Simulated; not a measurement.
# Infrared spectrum of PbF₂ from first principles

PbF₂ (space group P3̄m1, No. 164), a = 3.983 Å and c = 5.080 Å. The modes were computed with PBE by linear response. Each line is drawn with a width of 8 cm⁻¹, chosen for the plot; the lines are those of transverse modes, and the longitudinal ones of polar modes lie higher.

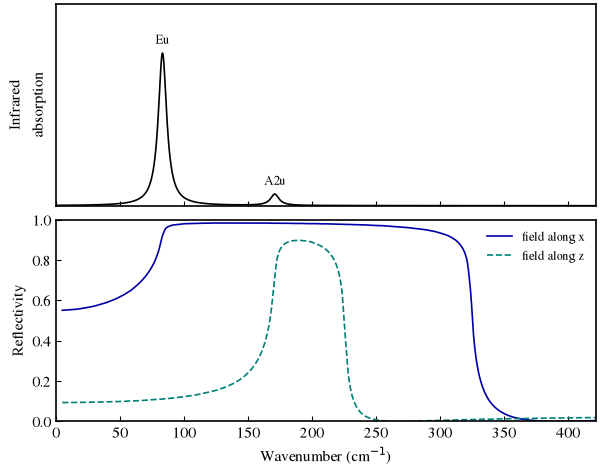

Of the 9 modes at the zone centre three are acoustic. The other 6 lie at four frequencies. The strongest infrared line is the Eu one at 83.3 cm⁻¹. With the field along x more than 80 % of the light is reflected from about 80 to 320 cm⁻¹: the reststrahlen band. The reflectivity treats each mode as an oscillator whose damping is assumed to be 2 % of its frequency.

| frequency (cm⁻¹) | modes | symmetry | infrared (strongest = 100) |
| --- | --- | --- | --- |
| 83.3 | 2 | Eu | 100 |
| 171.0 | 1 | A2u | 7.4 |
| 225.2 | 1 | A1g | 0 |
| 232.4 | 2 | Eg | 0 |

This is a hypothetical crystal: its structure was drawn up for calculations, not measured.

Run time: 15 s on 4 threads of Arm Neoverse V1, shared host (DFPT phonons, PBE, PbF2, 3 atoms, k-mesh 6×6×4, cutoff 420 eV).
